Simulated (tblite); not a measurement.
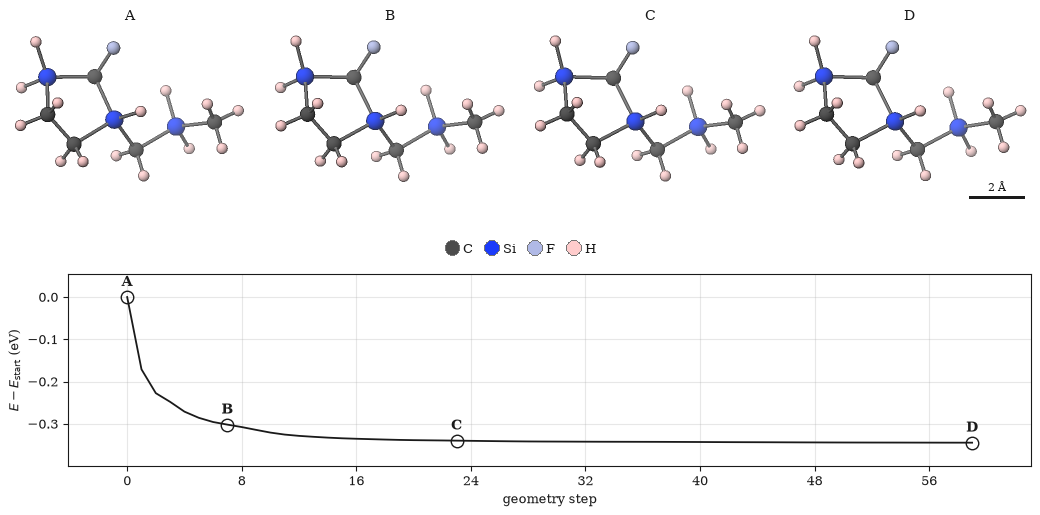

Frames of a relaxation of C5H15FSi3, marked on the history of the run. A ball-and-stick model, seen at a tilt.

All numbers below come from GFN2-xTB geometry optimisation, gas phase in tblite. 

What happens along the run?

After 59 geometry steps the energy has fallen by 0.344 eV. An H atom moves most after the best rigid fit: 0.19 Å. Largest moves by element: H 0.19 Å, Si 0.15 Å, C 0.12 Å, F 0.08 Å. Near-neighbour distances that change, for instance: C–Si 1.844 → 1.906 Å, C–Si 1.874 → 1.928 Å, C–F 1.353 → 1.402 Å, C–Si 1.861 → 1.895 Å. Among the angles between lasting bonds that change: Si–C–Si 108.7° → 115.2°, C–Si–C 105.1° → 99.0°, F–C–H 110.0° → 104.4°. From step 0 to 7: a Si atom moves most (0.09 Å), energy −0.302 eV. From step 7 to 23: an H atom moves most (0.10 Å), energy −0.038 eV. From step 23 to 59: an H atom moves most (0.10 Å), energy −0.005 eV.

| step | E − E(0), eV |
| --- | --- |
| 0 | 0.0000 |
| 1 | -0.1710 |
| 2 | -0.2273 |
| 3 | -0.2479 |
| 4 | -0.2710 |
| 5 | -0.2856 |
| 6 | -0.2956 |
| 7 | -0.3018 |
| 8 | -0.3075 |
| 9 | -0.3142 |
| 10 | -0.3206 |
| 13 | -0.3306 |
| 15 | -0.3341 |
| 18 | -0.3371 |
| 20 | -0.3385 |
| 23 | -0.3396 |
| 25 | -0.3405 |
| 28 | -0.3416 |
| 31 | -0.3420 |
| 33 | -0.3422 |
| 36 | -0.3424 |
| 38 | -0.3426 |
| 41 | -0.3430 |
| 44 | -0.3434 |
| 46 | -0.3436 |
| 49 | -0.3440 |
| 51 | -0.3441 |
| 54 | -0.3442 |
| 56 | -0.3443 |
| 59 | -0.3444 |

Time and hardware: the GFN2-xTB geometry optimisation behind this (24 atoms in its input) took 1.2 s (wall time) on one thread of Arm Neoverse N1, with a peak memory of 0.19 GiB. The host was shared, so the time is rough.
